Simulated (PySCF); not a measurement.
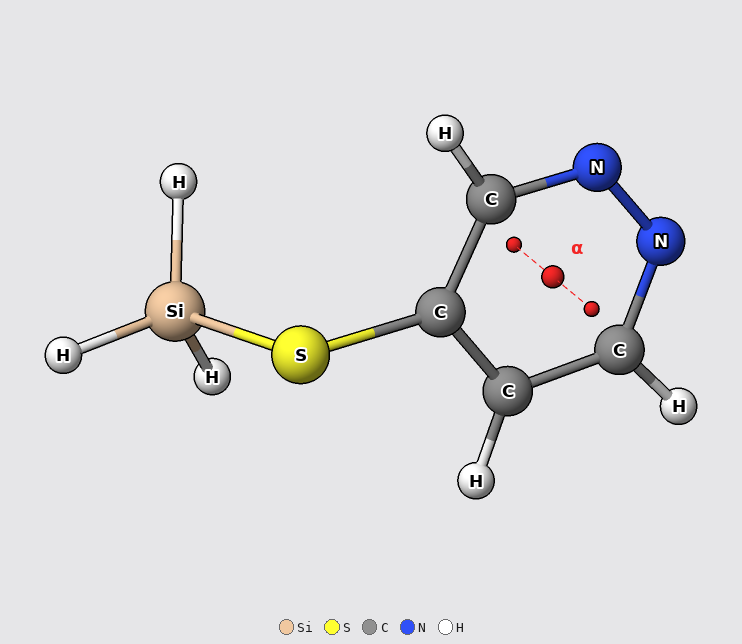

The small points mark where nucleus-independent chemical shifts (NICS) were computed: at the centre of each lettered ring and 1 Å above and below it. Geometry: an image of a reaction path computed with GFN2-xTB, not a minimum. Method: GIAO PBE0/pcSseg-1 NMR shielding, non-relativistic, gas phase (PySCF 2.14.0).

Give NICS(0), NICS(1) and the out-of-plane component NICS(1)zz for each ring (means of the two sides).

```
ring  members  NICS(0)  NICS(1)  NICS(1)zz
   α     C4N2     −5.7    −11.3      −27.8
```

Values in ppm.

> What do the values say about the ring currents?

Ring α: diatropic, as in an aromatic ring. NICS is one index among several.

Timing: the PBE0/pcSseg-1 NMR shielding run behind this (14 atoms in its input) took 22 s of wall time on one thread of Arm Neoverse V1, with a peak memory of 0.89 GiB. The host was shared with other jobs, which can slow a run.
